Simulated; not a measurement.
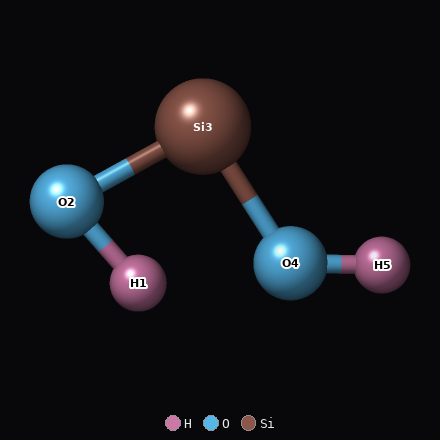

The system is the reacting system H₂O₂Si (one molecule; an intramolecular 1,2-shift); the picture shows the reference structure. 
- The first coordinate is: distance H1–Si3 (bond that forms); the second: distance H1–O2 (bond that breaks).
- Relaxed at each point: all other coordinates.
- The grid has 12 × 12 points.
- Points are written as (first, second).
- Energies are in kcal/mol, from the lowest grid point.
- Energies and slopes of some neighbouring points disagree (a jump in structure or state, or too coarse a mesh). The reference is spin-restricted, so regions where a bond is pulled apart into radicals lie too high.
- All numbers below come from RKS r2SCAN-D4/def2-SVP.

Its coordinates:

```xyz
5

H    -0.3995   -0.4693   -0.7984
O    -0.1887   -1.5304   -0.4312
Si    0.4121   -0.6069    0.7870
O     0.0039    0.8692    0.0270
H     0.1722    1.7375    0.4156
```

Range: distance H1–Si3 (bond that forms) from 1.278 to 3.078 Å; distance H1–O2 (bond that breaks) from 0.873 to 2.373 Å.

What will the energy surface look like?

Answer. The lowest grid point is at (2.301 Å, 0.948 Å). Some other grid points that lie below all their computed neighbours, which need not make them true minima: (2.487 Å, 2.205 Å) (32 kcal/mol higher). The highest grid point, (1.278 Å, 2.040 Å), lies 112 kcal/mol above the lowest.

```tsv
second ↓, first →	1.278	1.368	1.492	1.633	1.786	1.950	2.122	2.301	2.487	2.679	2.876	3.078
2.373	109	91	74	62	53	43	40	35	32	33	34	36
2.205	110	92	75	61	51	42	37	33	32	33	35	36
2.040	112	92	74	60	49	40	35	32	33	34	36	37
1.880	111	91	72	57	45	37	33	33	34	36	37	37
1.726	109	89	69	53	42	36	33	34	36	37	38	38
1.576	105	85	65	50	40	35	35	37	39	40	40	40
1.433	101	80	61	47	39	39	41	47	47	48	52	59
1.297	95	75	57	44	37	34	31	30	30	33	38	51
1.169	89	69	50	36	26	19	16	14	15	19	27	45
1.051	83	62	42	26	15	8	4	3	4	10	23	45
0.948	82	61	40	24	12	5	1	0	3	11	29	52
0.873	89	68	47	30	18	11	7	7	10	22	43	66
```

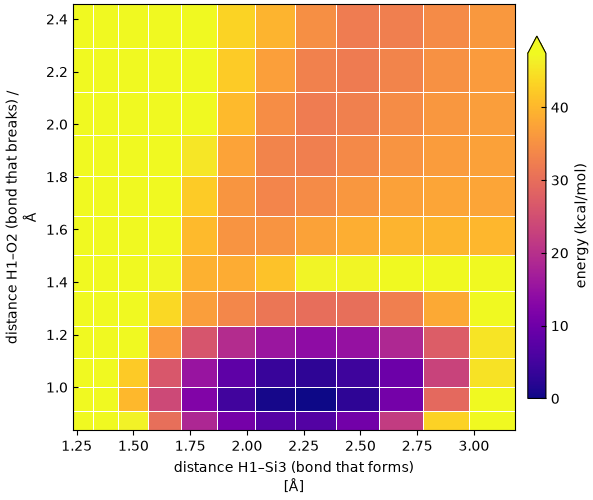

Drawn: one coloured cell a grid point, one colour for all values above the top of the scale.

The whole map (144 points run) took 20 min on 1 thread of Arm Neoverse V2, with other jobs on the host.
